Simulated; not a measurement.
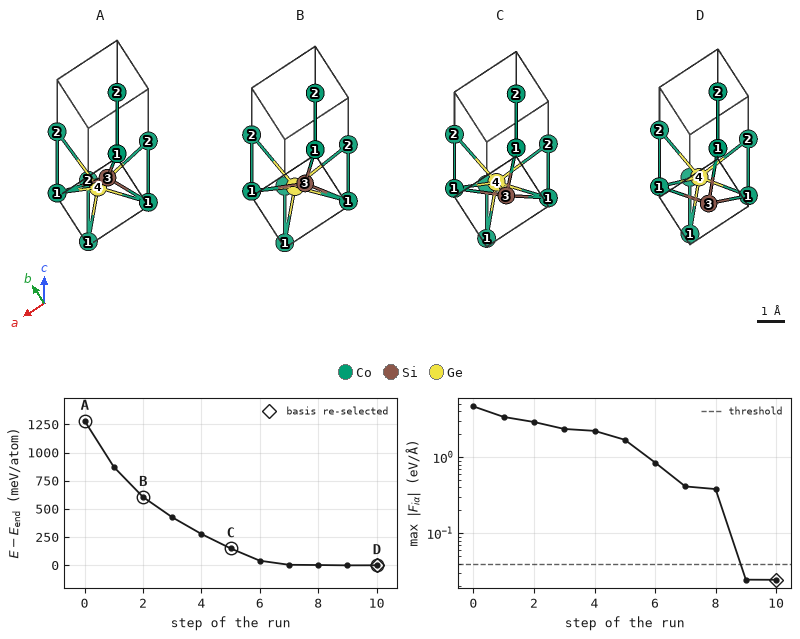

Frames of a relaxation of a crystal of Co₂SiGe (a generated structure, set up in P3m1) (coarse preliminary run), marked on the history of the run. The picture is a ball-and-stick view of the cell of the calculation, seen from a free direction.

Theory: DFT PBE, scalar-relativistic, plane waves, PAW. Settings: plane-wave cutoff 420 eV; k-point mesh 6 × 6 × 4; occupations gaussian; smearing width 0.1 eV; collinear spin; cell and atoms relaxed; force threshold 0.04 eV/Å; at most 70 steps.

### Describe the path.

The largest move relative to the cell is that of Si3, 1.14 Å along −c. By element the largest moves are Si 1.14 Å, Ge 0.54 Å, Co 0.32 Å. The drawn cell changes as follows: a = b 3.551 → 3.458 Å (−2.6 %), c 5.403 → 5.063 Å (−6.3 %); the volume changes by −11.1 %. Near-neighbour distances that change, for instance: Co2–Si3 3.492 → 2.342 Å, Si3–Ge4 2.241 → 3.226 Å, Co1–Si3 2.065 → 2.344 Å, Co2–Ge4 2.646 → 2.386 Å. New bonds form: Co2–Si3 (3.49 → 2.34 Å). Bonds break: Si3–Ge4 (2.24 → 3.23 Å). Among the angles between lasting bonds that change: Co1–Si3–Co1 118.6° → 95.1°, Ge4–Co2–Ge4 84.3° → 92.9°, Co2–Ge4–Co2 84.3° → 92.9°. The space group (tolerance 0.01 Å) goes from P3m1 (No. 156) to P-6m2 (No. 187). The energy falls by 1282 meV per atom in 9 accepted moves (10 points after the start). Largest force component: 4.7 eV/Å at the start, 0.024 eV/Å at the end. The pressure goes from 24.64 to 0.01 GPa. At 1 point the geometry stayed and the basis and grid were re-selected for the new cell (energy shift of 0.7 meV per atom at most each time). The program noted that the starting moments weren't kept. From step 0 to 2: Si3 moves most (0.29 Å), volume +3.8 %, energy −676 meV per atom. From step 2 to 5: Si3 moves most (0.52 Å), volume −9.0 %, energy −456 meV per atom. From step 5 to 10: Si3 moves most (0.30 Å), volume −5.9 %, energy −150 meV per atom.

```tsv
step	E − E(0), meV/atom	largest force component, eV/Å	pressure, GPa	volume, Å³/atom	note
0	0.00	4.6573	24.64	14.752	
1	-408.83	3.3873	10.23	15.175	
2	-675.94	2.9054	1.62	15.314	
3	-855.65	2.3532	-3.30	15.172	
4	-1004.12	2.2220	-2.74	14.415	
5	-1132.01	1.6960	-3.28	13.939	
6	-1241.26	0.8518	-2.19	13.451	
7	-1277.51	0.4129	3.30	12.868	
8	-1279.43	0.3811	-1.82	13.250	
9	-1282.39	0.0245	0.03	13.110	
10	-1281.70	0.0244	0.01	13.110	same geometry, new basis
```

The PBE cell relaxation behind this (4 atoms in its input) took 15 s on 4 threads of AMD EPYC 9R45 (Zen 5), with a peak memory of 0.47 GiB. Launch command: `dft run input.yaml --threads 4 --pin off --max-ram 8192MiB --backend cpu --events-out ev --progress --plain --runs-dir out`. The host was shared, and the program was a development build.
